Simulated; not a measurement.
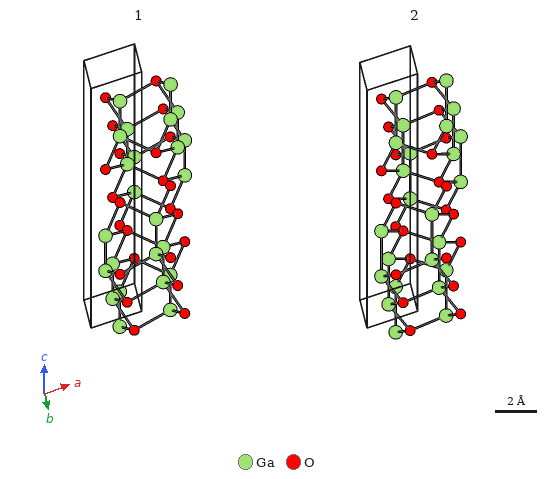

Two geometries of a crystal of GaO (a generated structure, set up in P6_3/mmc) (coarse preliminary run), drawn at one scale. One is the start of a relaxation, the other its converged end. The picture is a ball-and-stick view of the cell of the calculation, repeated 2 × 3 × 1 with one cell outlined, seen from a free direction.

Method: DFT PBEsol, scalar-relativistic, plane waves, PAW. Settings: plane-wave cutoff 420 eV; k-point mesh 6 × 6 × 2; occupations gaussian; smearing width 0.1 eV; no spin polarisation; cell and atoms relaxed; force threshold 0.05 eV/Å; at most 80 steps.

**Which of the two is the end point?**

Structure 2 is the relaxed one. After 6 accepted moves (7 points after the start) the energy has fallen by 725 meV per atom. The largest force component goes from 13 to 0.022 eV/Å. The pressure goes from 6.11 to −0.23 GPa. The SCF was repeated once at an unchanged geometry on a basis and grid sized afresh for the cell, which shifted the energy by 0.5 meV per atom at most. The largest moves relative to the cell, 0.29 Å, are those of Ga atoms. By element the largest moves are Ga 0.29 Å, O 0.01 Å. The drawn cell changes as follows: a = b 3.074 → 3.069 Å (−0.2 %), c 13.077 → 12.977 Å (−0.8 %); the volume changes by −1.1 %. Some distances before and after: Ga–Ga 1.909 → 2.480 Å, Ga–O 2.041 → 1.913 Å. Bond angles that change, for instance: O–Ga–O 97.7° → 106.7°, Ga–O–Ga 97.7° → 106.7°, Ga–Ga–O 119.6° → 112.1°. The space group stays P6_3/mmc (No. 194). Cost: 27 s on 4 threads of Intel(R) Xeon(R) Processor @ 2.50GHz (Skylake/Cascade Lake) (shared host), peak memory 0.51 GiB.

Limits of the set-up: without a dispersion correction the spacing of layers or molecules that only dispersion holds together is unreliable.
